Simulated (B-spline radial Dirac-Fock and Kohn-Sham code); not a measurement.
Rutherfordium in charge state +11 (Rf¹¹⁺), configuration [Rn] 5f7. Method: Dirac–Fock ΔSCF (average of configuration, Fermi nucleus, Breit and QED terms, no correlation) (computed with a B-spline radial code). Open shells are averaged over j.

A figure with this caption is to be made: «Bars give the relaxation, Breit and QED contributions (eV) to the binding energies of the deepest subshells, counted from the Koopmans value, on an axis that is logarithmic beyond ±1 eV.» What will it show?

For 1s (bound by 157.02 keV) relaxation contributes −114 eV, the Breit interaction −745 eV and QED −400 eV, so Breit is the largest correction there. For 4p3/2 the three are −13.6 eV, −3.3 eV and −0.73 eV. Relaxation is largest in size for 1s.

The result:

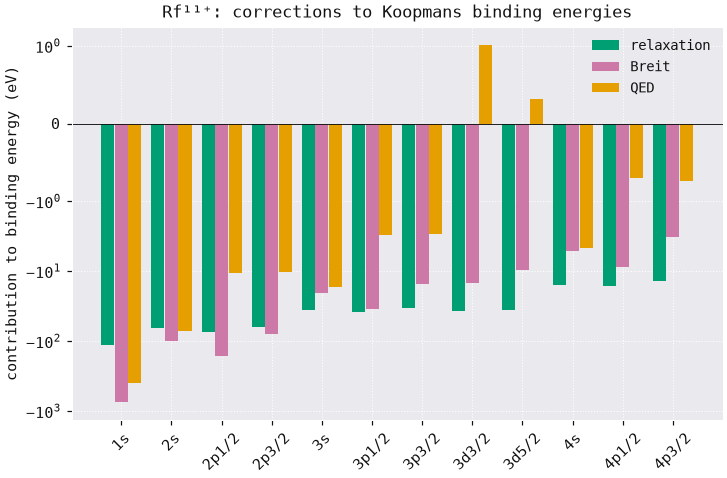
